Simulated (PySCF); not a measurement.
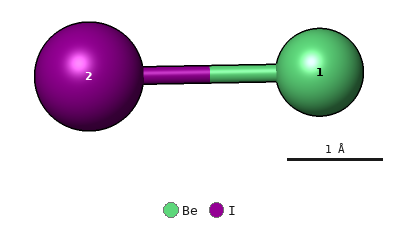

Fig. 1: The structure as given in the input (ball-and-stick view, seen at a tilt; atoms are numbered from 1 in the order of the input). Sticks mark near contacts.

# Run report: BeI, single-point calculation

BeI, multiplicity 2, computed with UHF/x2c-svpall (PySCF 2.14.0).

Some settings of this run were made unusual or wrong on purpose.

**The program's output**
```
PySCF version 2.14.0

[INPUT] verbose = 4
[INPUT] num. atoms = 2
[INPUT] num. electrons = 57
[INPUT] charge = 0
[INPUT] spin (= nelec alpha-beta = 2S) = 1
[INPUT] symmetry False subgroup None
[INPUT] Mole.unit = angstrom
[INPUT] Symbol           X                Y                Z      unit          X                Y                Z       unit  Magmom
[INPUT]  1 Be     0.000000000000   0.000000000000   0.000000000000 AA    0.000000000000   0.000000000000   0.000000000000 Bohr   0.0
[INPUT]  2 I      0.000000000000   0.000000000000   2.428000000000 AA    0.000000000000   0.000000000000   4.588255030444 Bohr   0.0

nuclear repulsion = 46.2049294542998
number of shells = 5
number of NR pGTOs = 124
number of NR cGTOs = 45
basis = x2c-svpall
ecp = {}

******** <class 'pyscf.scf.smearing.SmearingsfX2C1eUHF'> ********
method = SmearingsfX2C1eUHF
initial guess = minao
damping factor = 0
level_shift factor = 0
DIIS = <class 'pyscf.scf.diis.CDIIS'>
diis_start_cycle = 1
diis_space = 8
diis_damp = 0
SCF conv_tol = 1e-09
SCF conv_tol_grad = None
SCF max_cycles = 50
direct_scf = True
direct_scf_tol = 1e-13
number electrons alpha = 29  beta = 28

******** <class 'pyscf.x2c.sfx2c1e.SpinFreeX2CHelper'> ********
approx = 1e
xuncontract = 1
Set gradient conv threshold to 3.16228e-05
init E= -7126.61793397479
    sigma = 0.2  Optimized mu = -0.224330719715  entropy = 11.5892307329
    Total E(T) = -7125.42719107778  Free energy = -7127.74503722436  E0 = -7126.58611415107
cycle= 1 E= -7125.42719107778  delta_E= 1.19  |g|=  0.3  |ddm|= 1.97
    sigma = 0.2  Optimized mu = -0.276853582085  entropy = 11.5664580886
    Total E(T) = -7125.45610902761  Free energy = -7127.76940064533  E0 = -7126.61275483647
cycle= 2 E= -7125.45610902761  delta_E= -0.0289  |g|= 0.318  |ddm|= 0.802
    sigma = 0.2  Optimized mu = -0.25324145348  entropy = 12.1047807953
    Total E(T) = -7125.38107123238  Free energy = -7127.80202739143  E0 = -7126.59154931191
cycle= 3 E= -7125.38107123238  delta_E= 0.075  |g|= 0.0541  |ddm|= 0.415
    sigma = 0.2  Optimized mu = -0.25119172374  entropy = 12.1148133948
    Total E(T) = -7125.38068340566  Free energy = -7127.80364608462  E0 = -7126.59216474514
cycle= 4 E= -7125.38068340566  delta_E= 0.000388  |g|= 0.00999  |ddm|= 0.0854
    sigma = 0.2  Optimized mu = -0.252815927641  entropy = 12.1257724847
    Total E(T) = -7125.37853059902  Free energy = -7127.80368509595  E0 = -7126.59110784748
cycle= 5 E= -7125.37853059902  delta_E= 0.00215  |g|= 0.00141  |ddm|= 0.00977
    sigma = 0.2  Optimized mu = -0.252850163032  entropy = 12.1236991383
    Total E(T) = -7125.37894649026  Free energy = -7127.80368631791  E0 = -7126.59131640409
cycle= 6 E= -7125.37894649026  delta_E= -0.000416  |g|= 0.000275  |ddm|= 0.00258
    sigma = 0.2  Optimized mu = -0.252818254656  entropy = 12.1238793216
    Total E(T) = -7125.378910497  Free energy = -7127.80368636131  E0 = -7126.59129842916
cycle= 7 E= -7125.378910497  delta_E= 3.6e-05  |g|= 8.17e-05  |ddm|= 0.000702
    sigma = 0.2  Optimized mu = -0.252826618069  entropy = 12.1237970866
    Total E(T) = -7125.37892694728  Free energy = -7127.80368636459  E0 = -7126.59130665593
cycle= 8 E= -7125.37892694728  delta_E= -1.65e-05  |g|= 2.26e-06  |ddm|= 0.000106
    sigma = 0.2  Optimized mu = -0.25282689208  entropy = 12.1238075008
    Total E(T) = -7125.37892486443  Free energy = -7127.8036863646  E0 = -7126.59130561451
cycle= 9 E= -7125.37892486443  delta_E= 2.08e-06  |g|= 1.47e-06  |ddm|= 8.4e-06
    sigma = 0.2  Optimized mu = -0.252826786922  entropy = 12.1238056783
    Total E(T) = -7125.37892522894  Free energy = -7127.8036863646  E0 = -7126.59130579677
cycle= 10 E= -7125.37892522894  delta_E= -3.65e-07  |g|= 1.08e-07  |ddm|= 1.92e-06
    sigma = 0.2  Optimized mu = -0.252826832988  entropy = 12.1238056722
    Total E(T) = -7125.37892523016  Free energy = -7127.80368636461  E0 = -7126.59130579739
cycle= 11 E= -7125.37892523016  delta_E= -1.22e-09  |g|= 3.66e-08  |ddm|= 2.46e-07
    sigma = 0.2  Optimized mu = -0.252826831821  entropy = 12.1238056503
    Total E(T) = -7125.37892523453  Free energy = -7127.8036863646  E0 = -7126.59130579957
cycle= 12 E= -7125.37892523453  delta_E= -4.37e-09  |g|= 1.75e-08  |ddm|= 2.52e-08
    sigma = 0.2  Optimized mu = -0.252826831152  entropy = 12.123805646
    Total E(T) = -7125.37892523539  Free energy = -7127.8036863646  E0 = -7126.5913058
cycle= 13 E= -7125.37892523539  delta_E= -8.6e-10  |g|= 1.35e-08  |ddm|= 5.43e-09
    sigma = 0.2  Optimized mu = -0.252826830183  entropy = 12.1238056153
    Total E(T) = -7125.37892524153  Free energy = -7127.8036863646  E0 = -7126.59130580306
```

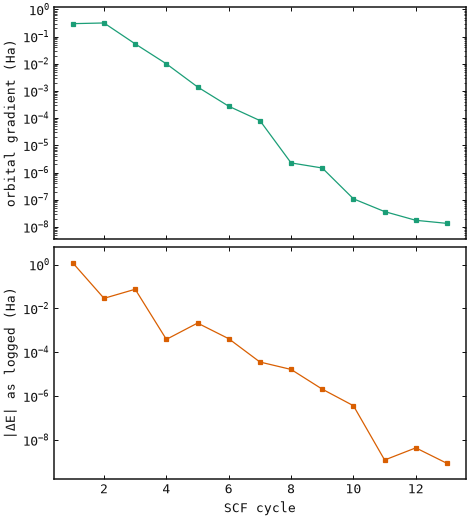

Fig. 2: Convergence of the self-consistent field: orbital gradient and size of the energy change against the SCF cycle. The residual falls almost steadily, with no more than small rises.

```
Extra cycle  E= -7125.37892524153  delta_E= -6.14e-09  |g|= 1.38e-08  |ddm|= 3.1e-08
converged SCF energy = -7125.37892524153  <S^2> = -2.8421709e-14  2S+1 = 1
Dipole moment(X, Y, Z, Debye):  0.00000, -0.00000,  6.64005
orbital energies (hartree): [array([-0.4045, -0.4045, -0.0982,  0.0162,  0.0162,  0.0967]), array([-0.476 , -0.4045, -0.4045, -0.0982,  0.0162,  0.0162])]
```

This output came from the following input.

**Input**
```python
from pyscf import gto, scf

mol = gto.M(
    atom='Be 0 0 0; I 0 0 2.428',
    basis='x2c-svpall',
    charge=0,
    spin=1,
    verbose=4,
)
mf = scf.UHF(mol)
mf = mf.sfx2c1e()
mf = scf.addons.smearing_(mf, sigma=0.2, method='fermi')
mf.kernel()
mf.dip_moment()
print('orbital energies (hartree):', [e[max(0, n-3):n+3].round(4) for e, n in zip(mf.mo_energy, mol.nelec)])
```

Launch command:
```bash
OMP_NUM_THREADS=1 python input.py
```

**Outcome**

| quantity | value |
| --- | --- |
| outcome | converged |
| SCF energy | −7125.378925 hartree |
| dipole moment | 6.64 D |
| hardware | 1 CPU thread, shared host |
| wall time | 2.5 s |

Some settings of this run were drawn to be unusual or wrong. It converged; results that depend on the unusual settings are not reference values.

Hardware: one thread of Arm Neoverse N1. The machine was shared with other jobs.
